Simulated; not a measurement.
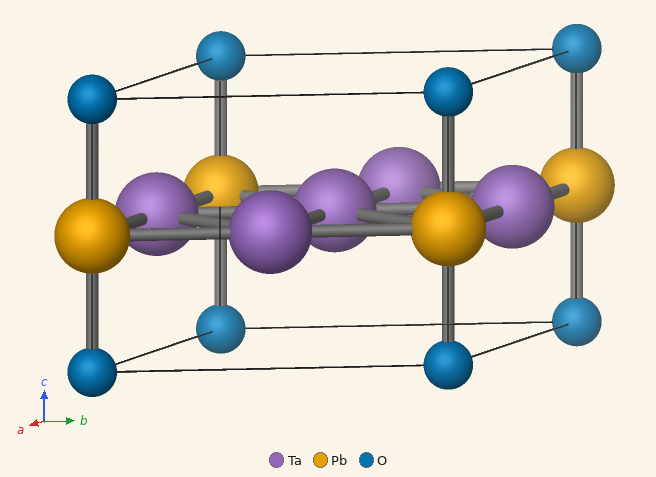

Drawn in the ball-and-stick manner and seen slightly off an axis. The parallelepiped is the conventional unit cell. Cell: a = 5.70 Å, b = 5.70 Å, c = 4.35 Å, α = 90.00°, β = 90.00°, γ = 120.00°.

Origin of the cell: a random cell made by a generator, so it need not be a real form of the compound. Earlier steps of the study may have refined or changed the cell and positions. It was run through an electronic-structure code as a DFT input.

Notes on the structure:

Answer. It has the composition Ta$_{3}$PbO. It takes space group P6/mmm (No. 191) on a primitive hexagonal lattice. Counting shared atoms by their share gives 3 Ta, 1 Pb, 1 O, or 5 atoms. Within bonding distance, the neighbour counts come to Ta 6, Pb 8 and O 2.

All computed values are from DFT PBE, scalar-relativistic, plane waves, PAW. Settings: plane-wave cutoff 420 eV, 12×12×10 k-points, Gaussian smearing of 0.1 eV, no spin polarisation.

Does it come out as a metal, or with a gap?

Answer. A metal: bands cross the Fermi level.

List the Bader charges.

Answer. Ta +0.31 e; Pb +0.06 e; O -0.99 e.

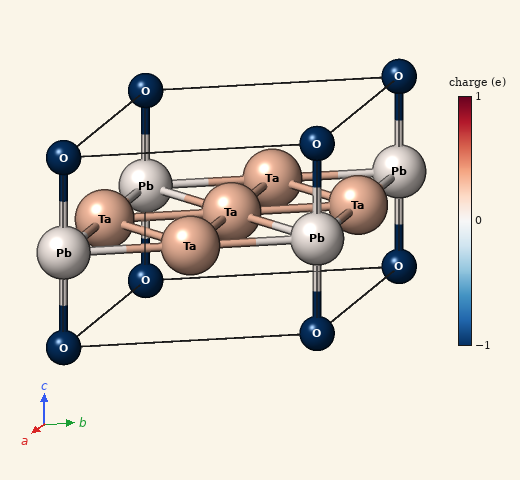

The atoms coloured by those charges. The run's cell of 5 atoms is drawn.

Is the structure in equilibrium?

Answer. Yes. All forces vanish to within 0.01 eV/Å. The pressure is 0.0 GPa, close to zero.

The PBE single point behind this (5 atoms in its input) took 2.4 min of wall time on one thread of Intel Xeon Platinum 8259CL (Skylake/Cascade Lake), with a peak memory of 0.92 GiB. The command was `dft run input.yaml --threads 1 --pin off --max-ram 2560MiB --backend cpu --events-out ev --progress --plain --runs-dir out`. The host was shared with other jobs. The program was a development build.
